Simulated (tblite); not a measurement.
Run report: C₃H₇FGeO₂, geometry relaxation (part 2 of 4)

The same run, continued: C₃H₇FGeO₂, SMILES FC[C@@H]1C[O][GeH2][O]1; GFN2-xTB geometry optimisation, gas phase (tblite 0.8.0). It belongs to a series of runs on one base structure; here: H on C replaced by CH2F.

Geometry of the input (Å):
```
F  -2.2501  0.4077  1.3120
C  -1.8723  -0.2724  0.1580
C  -0.3351  -0.2918  0.2174
C  0.2385  1.0836  0.2081
O  1.6174  0.9839  0.2293
Ge 1.8947  -0.5251  -0.6931
O  0.1658  -0.9985  -0.8833
H  -2.1934  -1.3144  0.1708
H  -2.2391  0.2968  -0.7021
H  -0.0708  -0.8000  1.1688
H  -0.1552  1.7426  -0.5634
H  -0.0416  1.5402  1.1934
H  2.6722  -1.5409  0.2138
H  2.5684  -0.3122  -2.0520
```

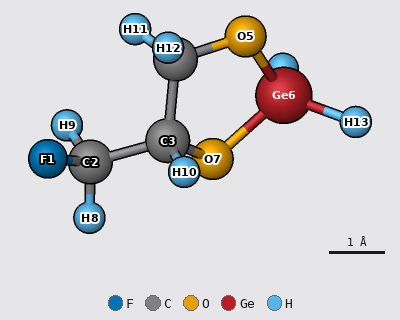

Figure 1. The geometry at step 40 of the log (ball-and-stick view, seen at a tilt; atoms are numbered from 1 in the order of the input).

### Trajectory as extended XYZ, continued
```
14
Properties=species:S:1:pos:R:3:forces:R:3 step=26 energy=-675.33968
F    -2.5921    0.3044    1.0913    0.1140  -0.0170  -0.0370
C    -1.8655   -0.2686    0.0793    0.0120  -0.0140  -0.0610
C    -0.3765   -0.2697    0.4044    0.0210  -0.0250   0.0020
C     0.2778    1.1210    0.3639    0.0400  -0.0080  -0.0060
O     1.6527    0.9630    0.0724    0.0160  -0.0090  -0.0150
Ge    1.9547   -0.5744   -0.7648    0.1220   0.0140   0.0890
O     0.2747   -1.0912   -0.5451   -0.1240  -0.0640   0.0050
H    -2.2088   -1.3016   -0.0348   -0.0420   0.0260   0.0190
H    -2.0703    0.2977   -0.8338   -0.0100   0.0170  -0.0170
H    -0.2378   -0.6875    1.4088   -0.0210  -0.0530   0.0250
H    -0.1945    1.7459   -0.4009   -0.0090  -0.0340  -0.0210
H     0.1898    1.6112    1.3321   -0.0160   0.0800   0.0680
H     2.9309   -1.4102    0.0371   -0.0570   0.1020  -0.0880
H     2.2641   -0.4403   -2.2323   -0.0470  -0.0160   0.0380
14
Properties=species:S:1:pos:R:3:forces:R:3 step=28 energy=-675.34492
F    -2.6065    0.2984    1.0538    0.0240   0.0230   0.0050
C    -1.8588   -0.2686    0.0568    0.0570   0.0030  -0.0100
C    -0.3800   -0.2709    0.4283    0.0820  -0.0250   0.0010
C     0.2824    1.1201    0.3797    0.0470  -0.0040  -0.0200
O     1.6514    0.9681    0.0589    0.0110  -0.0730  -0.0020
Ge    1.9493   -0.5762   -0.7637    0.0200   0.0430   0.0250
O     0.2853   -1.1212   -0.4826   -0.0160  -0.0220  -0.0440
H    -2.2005   -1.3008   -0.0714   -0.0280   0.0380   0.0110
H    -2.0372    0.3063   -0.8574   -0.0050  -0.0090  -0.0010
H    -0.2646   -0.6715    1.4424   -0.0840  -0.0440   0.0360
H    -0.1976    1.7483   -0.3768   -0.0550  -0.0170   0.0000
H     0.2174    1.6089    1.3523   -0.0400   0.0510   0.0120
H     2.9681   -1.3790    0.0013    0.0040   0.0410  -0.0170
H     2.1907   -0.4626   -2.2437   -0.0180  -0.0050   0.0060
14
Properties=species:S:1:pos:R:3:forces:R:3 step=29 energy=-675.34596
F    -2.6090    0.2978    1.0439    0.0140   0.0270   0.0060
C    -1.8553   -0.2683    0.0507    0.0450   0.0130   0.0120
C    -0.3793   -0.2718    0.4343    0.0520  -0.0240   0.0050
C     0.2842    1.1199    0.3836    0.0260  -0.0110  -0.0070
O     1.6511    0.9673    0.0553    0.0130  -0.0420   0.0170
Ge    1.9482   -0.5761   -0.7627   -0.0240   0.0220  -0.0180
O     0.2879   -1.1300   -0.4669    0.0310   0.0060  -0.0380
H    -2.1980   -1.2996   -0.0811   -0.0210   0.0350   0.0110
H    -2.0282    0.3085   -0.8635    0.0030  -0.0120   0.0000
H    -0.2738   -0.6680    1.4517   -0.0820  -0.0360   0.0210
H    -0.1997    1.7488   -0.3707   -0.0460  -0.0250   0.0150
H     0.2233    1.6089    1.3580   -0.0340   0.0290  -0.0300
H     2.9777   -1.3692   -0.0091    0.0320   0.0180   0.0090
H     2.1701   -0.4687   -2.2457   -0.0090  -0.0010  -0.0030
14
Properties=species:S:1:pos:R:3:forces:R:3 step=31 energy=-675.34745
F    -2.6094    0.2989    1.0329    0.0200   0.0340   0.0010
C    -1.8487   -0.2672    0.0440   -0.0130   0.0250   0.0290
C    -0.3760   -0.2746    0.4415   -0.0390  -0.0150   0.0060
C     0.2875    1.1187    0.3879   -0.0240  -0.0200   0.0190
O     1.6518    0.9649    0.0526    0.0060   0.0310   0.0420
Ge    1.9463   -0.5749   -0.7626   -0.0140  -0.0340  -0.0520
O     0.2930   -1.1399   -0.4509    0.0510   0.0340   0.0040
H    -2.1973   -1.2959   -0.0912    0.0010   0.0170   0.0100
H    -2.0176    0.3104   -0.8706    0.0250  -0.0080   0.0050
H    -0.2892   -0.6668    1.4633   -0.0400  -0.0240  -0.0180
H    -0.2046    1.7471   -0.3629   -0.0130  -0.0430   0.0180
H     0.2277    1.6109    1.3625   -0.0090  -0.0080  -0.0610
H     2.9906   -1.3564   -0.0205    0.0450   0.0060   0.0200
H     2.1453   -0.4756   -2.2481    0.0040   0.0060  -0.0230
14
Properties=species:S:1:pos:R:3:forces:R:3 step=32 energy=-675.34810
F    -2.6024    0.3018    1.0338   -0.0030   0.0550   0.0310
C    -1.8462   -0.2666    0.0441   -0.0380   0.0110   0.0070
C    -0.3741   -0.2770    0.4402   -0.0610   0.0080   0.0090
C     0.2878    1.1171    0.3876   -0.0460  -0.0260   0.0190
O     1.6522    0.9640    0.0552    0.0110   0.0460   0.0390
Ge    1.9462   -0.5739   -0.7627    0.0200  -0.0330  -0.0340
O     0.2959   -1.1394   -0.4531    0.0180   0.0090   0.0150
H    -2.2004   -1.2932   -0.0892    0.0100  -0.0040   0.0060
H    -2.0175    0.3101   -0.8701    0.0340   0.0040  -0.0120
H    -0.2934   -0.6704    1.4619   -0.0070  -0.0260  -0.0130
H    -0.2063    1.7438   -0.3631   -0.0020  -0.0430  -0.0020
H     0.2236    1.6124    1.3596    0.0020  -0.0130  -0.0310
H     2.9906   -1.3540   -0.0202    0.0510   0.0020   0.0200
H     2.1432   -0.4752   -2.2462    0.0120   0.0100  -0.0550
14
Properties=species:S:1:pos:R:3:forces:R:3 step=34 energy=-675.34936
F    -2.6024    0.3066    1.0301    0.0080   0.0480   0.0040
C    -1.8452   -0.2649    0.0422   -0.0400   0.0060   0.0000
C    -0.3747   -0.2795    0.4448   -0.0300   0.0000  -0.0040
C     0.2882    1.1139    0.3905   -0.0190  -0.0080   0.0060
O     1.6538    0.9655    0.0579   -0.0300  -0.0100   0.0030
Ge    1.9472   -0.5741   -0.7658    0.0490   0.0010   0.0150
O     0.3010   -1.1419   -0.4453   -0.0270  -0.0080   0.0360
H    -2.2029   -1.2900   -0.0927    0.0110  -0.0100   0.0140
H    -2.0104    0.3104   -0.8741    0.0260   0.0150  -0.0020
H    -0.3046   -0.6738    1.4672    0.0220  -0.0160  -0.0250
H    -0.2105    1.7381   -0.3586    0.0080  -0.0340  -0.0340
H     0.2258    1.6145    1.3579   -0.0070  -0.0120   0.0340
H     3.0017   -1.3473   -0.0236    0.0160   0.0210  -0.0130
H     2.1325   -0.4780   -2.2525    0.0130   0.0090  -0.0330
14
Properties=species:S:1:pos:R:3:forces:R:3 step=35 energy=-675.34991
F    -2.6005    0.3110    1.0292   -0.0040   0.0390  -0.0070
C    -1.8456   -0.2638    0.0416   -0.0160   0.0010  -0.0070
C    -0.3761   -0.2807    0.4461    0.0090  -0.0040  -0.0010
C     0.2871    1.1120    0.3918    0.0000   0.0000  -0.0050
O     1.6534    0.9659    0.0599   -0.0340  -0.0390  -0.0140
Ge    1.9484   -0.5742   -0.7667    0.0260   0.0280   0.0290
O     0.3028   -1.1432   -0.4415   -0.0300  -0.0210   0.0210
H    -2.2032   -1.2888   -0.0936   -0.0060  -0.0070   0.0200
H    -2.0065    0.3109   -0.8755    0.0110   0.0190  -0.0040
H    -0.3089   -0.6763    1.4678    0.0260  -0.0120  -0.0100
H    -0.2120    1.7343   -0.3581    0.0060  -0.0230  -0.0410
H     0.2257    1.6146    1.3574   -0.0170  -0.0080   0.0550
H     3.0064   -1.3435   -0.0254    0.0140   0.0190  -0.0160
H     2.1282   -0.4787   -2.2551    0.0130   0.0080  -0.0200
14
Properties=species:S:1:pos:R:3:forces:R:3 step=37 energy=-675.35077
F    -2.5951    0.3212    1.0268   -0.0230   0.0180  -0.0260
C    -1.8454   -0.2616    0.0398    0.0200  -0.0010  -0.0040
C    -0.3775   -0.2836    0.4480    0.0340  -0.0090   0.0080
C     0.2850    1.1090    0.3942    0.0070   0.0050  -0.0060
O     1.6509    0.9637    0.0625   -0.0060  -0.0240  -0.0090
Ge    1.9504   -0.5733   -0.7667   -0.0300   0.0300   0.0070
O     0.3053   -1.1476   -0.4338   -0.0040  -0.0300  -0.0150
H    -2.2036   -1.2865   -0.0940   -0.0380   0.0080   0.0250
H    -1.9989    0.3132   -0.8784   -0.0100   0.0110  -0.0070
H    -0.3157   -0.6812    1.4684    0.0300  -0.0010   0.0250
H    -0.2144    1.7264   -0.3595    0.0050  -0.0030  -0.0250
H     0.2232    1.6139    1.3594   -0.0210  -0.0180   0.0290
H     3.0155   -1.3346   -0.0303    0.0240   0.0070  -0.0090
H     2.1196   -0.4797   -2.2586    0.0130   0.0090   0.0070
14
Properties=species:S:1:pos:R:3:forces:R:3 step=38 energy=-675.35114
F    -2.5918    0.3263    1.0268   -0.0250   0.0120  -0.0290
C    -1.8451   -0.2608    0.0397    0.0210   0.0020   0.0020
C    -0.3772   -0.2852    0.4477    0.0200  -0.0100   0.0110
C     0.2840    1.1078    0.3945   -0.0010   0.0010  -0.0010
O     1.6497    0.9621    0.0640    0.0130   0.0040   0.0040
Ge    1.9511   -0.5720   -0.7663   -0.0380   0.0080  -0.0110
O     0.3058   -1.1489   -0.4337    0.0070  -0.0270  -0.0240
H    -2.2055   -1.2853   -0.0915   -0.0430   0.0150   0.0210
H    -1.9976    0.3143   -0.8787   -0.0110   0.0000  -0.0070
H    -0.3162   -0.6841    1.4673    0.0310   0.0030   0.0340
H    -0.2149    1.7227   -0.3621    0.0070   0.0030  -0.0090
H     0.2199    1.6132    1.3601   -0.0170  -0.0240   0.0010
H     3.0177   -1.3319   -0.0310    0.0250   0.0050  -0.0080
H     2.1195   -0.4788   -2.2590    0.0120   0.0100   0.0170
14
Properties=species:S:1:pos:R:3:forces:R:3 step=40 energy=-675.35201
F    -2.5823    0.3392    1.0315   -0.0150   0.0100  -0.0180
C    -1.8457   -0.2596    0.0431   -0.0070   0.0040   0.0140
C    -0.3752   -0.2898    0.4429   -0.0230  -0.0120   0.0070
C     0.2810    1.1050    0.3920   -0.0090  -0.0130   0.0050
O     1.6484    0.9598    0.0707    0.0320   0.0410   0.0230
Ge    1.9533   -0.5678   -0.7654   -0.0120  -0.0440  -0.0260
O     0.3051   -1.1477   -0.4460    0.0090  -0.0060  -0.0190
H    -2.2174   -1.2816   -0.0771   -0.0270   0.0230   0.0010
H    -2.0021    0.3150   -0.8755    0.0030  -0.0320  -0.0050
H    -0.3087   -0.6938    1.4606    0.0290   0.0120   0.0250
H    -0.2139    1.7134   -0.3732    0.0110   0.0110   0.0260
H     0.2067    1.6107    1.3579   -0.0080  -0.0230  -0.0440
H     3.0169   -1.3316   -0.0263    0.0100   0.0150  -0.0180
H     2.1332   -0.4717   -2.2575    0.0060   0.0140   0.0280
14
Properties=species:S:1:pos:R:3:forces:R:3 step=41 energy=-675.35242
F    -2.5778    0.3459    1.0349   -0.0060   0.0130  -0.0060
C    -1.8467   -0.2592    0.0460   -0.0200   0.0020   0.0150
C    -0.3744   -0.2925    0.4399   -0.0280  -0.0100   0.0010
C     0.2794    1.1033    0.3900   -0.0020  -0.0180   0.0020
O     1.6488    0.9599    0.0753    0.0220   0.0250   0.0180
Ge    1.9546   -0.5661   -0.7653    0.0060  -0.0490  -0.0140
O     0.3044   -1.1461   -0.4552   -0.0020   0.0080  -0.0050
H    -2.2256   -1.2793   -0.0682   -0.0120   0.0190  -0.0080
H    -2.0060    0.3141   -0.8732    0.0130  -0.0430  -0.0060
H    -0.3025   -0.6991    1.4567    0.0240   0.0160   0.0070
H    -0.2128    1.7090   -0.3792    0.0110   0.0120   0.0350
H     0.1993    1.6091    1.3551   -0.0060  -0.0120  -0.0410
H     3.0152   -1.3326   -0.0227    0.0010   0.0200  -0.0240
H     2.1434   -0.4668   -2.2561    0.0010   0.0150   0.0270
14
Properties=species:S:1:pos:R:3:forces:R:3 step=43 energy=-675.35303
F    -2.5750    0.3553    1.0349    0.0020   0.0170   0.0040
C    -1.8481   -0.2584    0.0485   -0.0140  -0.0040   0.0060
C    -0.3745   -0.2965    0.4389   -0.0020   0.0040  -0.0060
C     0.2781    1.0999    0.3887    0.0150  -0.0130  -0.0080
O     1.6499    0.9605    0.0806   -0.0110  -0.0350  -0.0050
Ge    1.9555   -0.5660   -0.7658    0.0090  -0.0100   0.0180
O     0.3045   -1.1468   -0.4606   -0.0190   0.0190   0.0140
H    -2.2356   -1.2752   -0.0616   -0.0020  -0.0030  -0.0030
H    -2.0062    0.3112   -0.8731    0.0200  -0.0370  -0.0090
H    -0.2969   -0.7034    1.4559    0.0080   0.0160  -0.0220
H    -0.2118    1.7044   -0.3825    0.0050   0.0100   0.0230
H     0.1925    1.6061    1.3516   -0.0070   0.0090  -0.0010
H     3.0180   -1.3294   -0.0235    0.0000   0.0110  -0.0190
H     2.1488   -0.4622   -2.2543   -0.0030   0.0160   0.0080
14
Properties=species:S:1:pos:R:3:forces:R:3 step=45 energy=-675.35348
F    -2.5769    0.3634    1.0280    0.0090   0.0060  -0.0080
C    -1.8481   -0.2573    0.0475    0.0070  -0.0110  -0.0050
C    -0.3755   -0.2989    0.4426    0.0110   0.0150  -0.0040
C     0.2784    1.0967    0.3907    0.0080   0.0080  -0.0020
O     1.6496    0.9579    0.0814   -0.0140  -0.0400  -0.0020
Ge    1.9543   -0.5682   -0.7659   -0.0100   0.0170   0.0150
O     0.3052   -1.1520   -0.4525   -0.0140   0.0090   0.0040
H    -2.2388   -1.2723   -0.0641   -0.0080  -0.0160   0.0180
H    -1.9979    0.3078   -0.8780    0.0110  -0.0170  -0.0090
H    -0.2984   -0.7021    1.4608   -0.0080   0.0060  -0.0160
H    -0.2121    1.7026   -0.3785   -0.0010   0.0100   0.0020
H     0.1917    1.6035    1.3527    0.0040   0.0120   0.0170
H     3.0282   -1.3200   -0.0325    0.0090  -0.0130   0.0000
H     2.1396   -0.4617   -2.2543   -0.0040   0.0130  -0.0090
14
Properties=species:S:1:pos:R:3:forces:R:3 step=46 energy=-675.35362
F    -2.5775    0.3662    1.0252    0.0110   0.0020  -0.0140
C    -1.8478   -0.2570    0.0468    0.0090  -0.0120  -0.0070
C    -0.3757   -0.2992    0.4439    0.0030   0.0120  -0.0020
C     0.2786    1.0959    0.3916   -0.0020   0.0140   0.0040
O     1.6491    0.9559    0.0813   -0.0050  -0.0180   0.0080
Ge    1.9535   -0.5688   -0.7657   -0.0110   0.0100   0.0020
O     0.3052   -1.1538   -0.4491   -0.0050   0.0030  -0.0040
H    -2.2395   -1.2717   -0.0648   -0.0080  -0.0150   0.0240
H    -1.9944    0.3064   -0.8801    0.0060  -0.0120  -0.0090
H    -0.2994   -0.7012    1.4623   -0.0120   0.0010  -0.0060
H    -0.2123    1.7023   -0.3768   -0.0010   0.0110  -0.0030
H     0.1915    1.6029    1.3538    0.0120   0.0080   0.0120
H     3.0322   -1.3168   -0.0360    0.0090  -0.0180   0.0040
H     2.1358   -0.4614   -2.2545   -0.0060   0.0120  -0.0090
14
Properties=species:S:1:pos:R:3:forces:R:3 step=48 energy=-675.35385
F    -2.5763    0.3709    1.0221    0.0060   0.0050  -0.0150
C    -1.8474   -0.2577    0.0464    0.0010  -0.0050  -0.0060
C    -0.3759   -0.2993    0.4442   -0.0130  -0.0030   0.0000
C     0.2785    1.0955    0.3923   -0.0160   0.0120   0.0120
O     1.6483    0.9523    0.0828    0.0110   0.0270   0.0220
Ge    1.9527   -0.5691   -0.7652    0.0020  -0.0140  -0.0180
O     0.3043   -1.1546   -0.4479    0.0090  -0.0060  -0.0150
H    -2.2425   -1.2717   -0.0618    0.0040  -0.0080   0.0240
H    -1.9910    0.3029   -0.8827   -0.0030  -0.0120  -0.0120
H    -0.2997   -0.7009    1.4622   -0.0110  -0.0040   0.0120
H    -0.2121    1.7022   -0.3760    0.0020   0.0120  -0.0060
H     0.1906    1.6027    1.3549    0.0190   0.0010   0.0010
H     3.0363   -1.3149   -0.0387   -0.0040  -0.0140   0.0010
H     2.1337   -0.4588   -2.2548   -0.0080   0.0090   0.0000
14
Properties=species:S:1:pos:R:3:forces:R:3 step=49 energy=-675.35403
F    -2.5742    0.3746    1.0207   -0.0010   0.0110  -0.0110
C    -1.8476   -0.2586    0.0466   -0.0070   0.0010  -0.0040
C    -0.3761   -0.2994    0.4435   -0.0150  -0.0130   0.0010
C     0.2780    1.0955    0.3924   -0.0150   0.0050   0.0130
O     1.6481    0.9504    0.0854    0.0150   0.0420   0.0210
Ge    1.9525   -0.5692   -0.7651    0.0120  -0.0200  -0.0210
O     0.3034   -1.1539   -0.4498    0.0160  -0.0080  -0.0160
H    -2.2460   -1.2721   -0.0571    0.0160  -0.0030   0.0200
H    -1.9901    0.2994   -0.8841   -0.0090  -0.0140  -0.0150
H    -0.2990   -0.7016    1.4610   -0.0090  -0.0060   0.0180
H    -0.2116    1.7024   -0.3765    0.0070   0.0090  -0.0050
H     0.1895    1.6029    1.3549    0.0160  -0.0010  -0.0010
H     3.0377   -1.3154   -0.0392   -0.0160  -0.0090  -0.0060
H     2.1347   -0.4554   -2.2547   -0.0090   0.0070   0.0060
14
Properties=species:S:1:pos:R:3:forces:R:3 step=51 energy=-675.35442
F    -2.5692    0.3844    1.0175   -0.0160   0.0230  -0.0060
C    -1.8485   -0.2609    0.0471   -0.0110   0.0130   0.0010
C    -0.3769   -0.3007    0.4414    0.0020  -0.0160   0.0020
C     0.2765    1.0954    0.3926    0.0060  -0.0130   0.0050
O     1.6484    0.9481    0.0928    0.0070   0.0250  -0.0040
Ge    1.9530   -0.5695   -0.7652    0.0160   0.0050  -0.0020
O     0.3020   -1.1524   -0.4559    0.0160  -0.0010   0.0010
H    -2.2537   -1.2731   -0.0447    0.0330   0.0030   0.0090
H    -1.9889    0.2899   -0.8882   -0.0210  -0.0190  -0.0170
H    -0.2975   -0.7037    1.4585   -0.0040  -0.0100   0.0090
H    -0.2099    1.7034   -0.3781    0.0150  -0.0070   0.0030
H     0.1879    1.6034    1.3545   -0.0040  -0.0040   0.0050
H     3.0391   -1.3177   -0.0403   -0.0310  -0.0030  -0.0140
H     2.1371   -0.4470   -2.2541   -0.0080   0.0030   0.0080
14
Properties=species:S:1:pos:R:3:forces:R:3 step=52 energy=-675.35461
F    -2.5675    0.3894    1.0149   -0.0190   0.0240  -0.0080
C    -1.8489   -0.2616    0.0468   -0.0030   0.0150   0.0030
C    -0.3773   -0.3017    0.4410    0.0130  -0.0050   0.0030
C     0.2760    1.0951    0.3932    0.0180  -0.0160   0.0000
O     1.6488    0.9479    0.0959    0.0010   0.0030  -0.0180
Ge    1.9534   -0.5697   -0.7654    0.0080   0.0270   0.0100
O     0.3021   -1.1525   -0.4572    0.0090   0.0050   0.0140
H    -2.2558   -1.2735   -0.0397    0.0320   0.0030   0.0060
H    -1.9881    0.2851   -0.8911   -0.0240  -0.0190  -0.0130
H    -0.2978   -0.7045    1.4586   -0.0030  -0.0110  -0.0030
H    -0.2089    1.7040   -0.3781    0.0160  -0.0160   0.0080
H     0.1877    1.6033    1.3549   -0.0140  -0.0060   0.0080
H     3.0398   -1.3182   -0.0421   -0.0290  -0.0050  -0.0120
H     2.1359   -0.4436   -2.2537   -0.0060   0.0020   0.0020
14
Properties=species:S:1:pos:R:3:forces:R:3 step=54 energy=-675.35528
F    -2.5650    0.4072    1.0025   -0.0130   0.0120  -0.0300
C    -1.8492   -0.2624    0.0445    0.0230   0.0070   0.0060
C    -0.3780   -0.3047    0.4419    0.0270   0.0350   0.0090
C     0.2757    1.0931    0.3969    0.0380  -0.0070  -0.0060
O     1.6498    0.9470    0.1030   -0.0020  -0.0380  -0.0330
Ge    1.9539   -0.5688   -0.7658   -0.0210   0.0660   0.0220
O     0.3043   -1.1549   -0.4556   -0.0110   0.0200   0.0420
H    -2.2581   -1.2746   -0.0255    0.0130   0.0060   0.0020
H    -1.9846    0.2689   -0.9034   -0.0220  -0.0200   0.0100
H    -0.3015   -0.7064    1.4610    0.0010  -0.0120  -0.0310
H    -0.2048    1.7048   -0.3755    0.0020  -0.0350   0.0180
H     0.1877    1.6020    1.3585   -0.0270  -0.0180   0.0050
H     3.0430   -1.3178   -0.0514   -0.0120  -0.0170   0.0020
H     2.1261   -0.4339   -2.2532    0.0040   0.0010  -0.0170
```

The GFN2-xTB geometry optimisation behind this (14 atoms in its input) took 0.71 s of wall time on one thread of Intel Xeon Platinum 8375C, with a peak memory of 0.18 GiB. The host was shared, so the time is rough.
